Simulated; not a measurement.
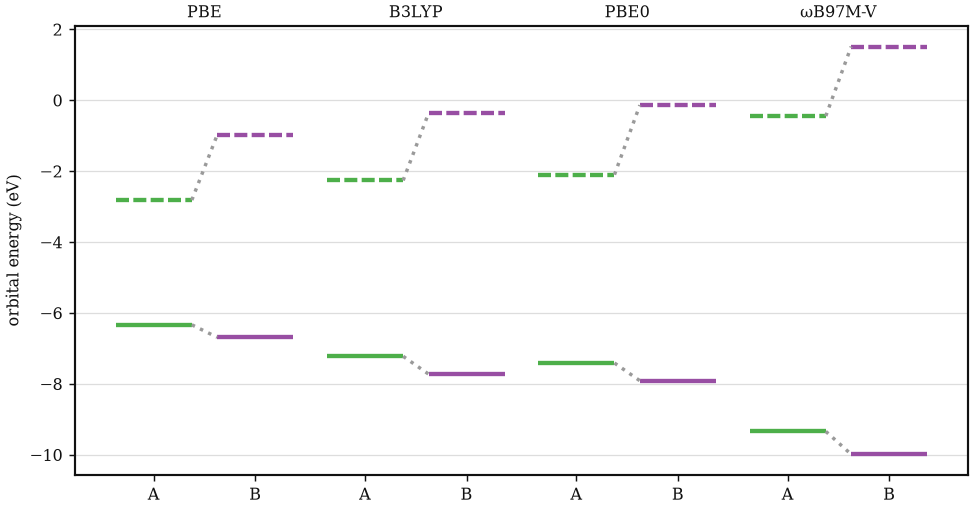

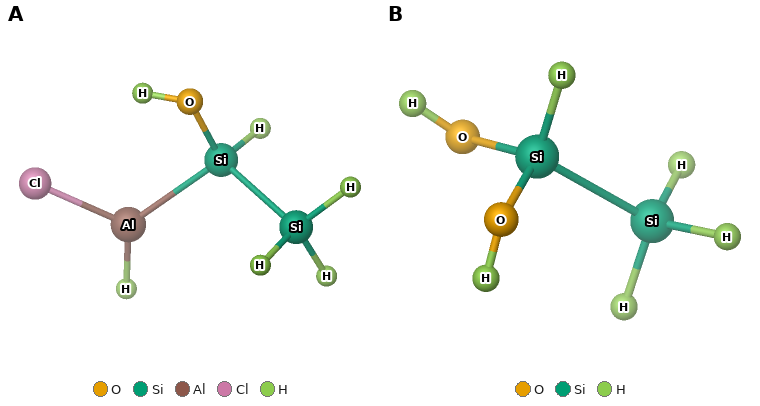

One change: A, AlSi₂H₆OCl (SMILES O[Si@@H]([SiH3])[AlH][Cl]), becomes B, Si₂H₆O₂ (SMILES O[SiH](O)[SiH3]). AlHCl (bound through Al) on Si is replaced by OH. HOMO (solid) and LUMO (dashed) computed in def2-TZVPP at PBE0-D4/def2-TZVP geometries, both minima by their frequencies, gas phase. Empty levels above zero depend strongly on the basis.

> What does the change do to HOMO and LUMO?

PBE: the HOMO falls by 0.35 eV, the LUMO rises by 1.84 eV, and the separation goes from 3.52 to 5.71 eV. B3LYP: the HOMO falls by 0.50 eV, the LUMO rises by 1.89 eV, and the separation goes from 4.96 to 7.36 eV. PBE0: the HOMO falls by 0.50 eV, the LUMO rises by 1.96 eV, and the separation goes from 5.31 to 7.77 eV. ωB97M-V: the HOMO falls by 0.65 eV, the LUMO rises by 1.96 eV, and the separation goes from 8.90 to 11.50 eV.

> Do the functionals agree on the effect?

They agree on the direction for both levels; the HOMO shift lies between −0.65 and −0.35 eV and the LUMO shift between 1.84 and 1.96 eV, while the separations themselves differ by up to 5.8 eV between functionals.

Known limits of this run: one conformer of each flexible molecule.
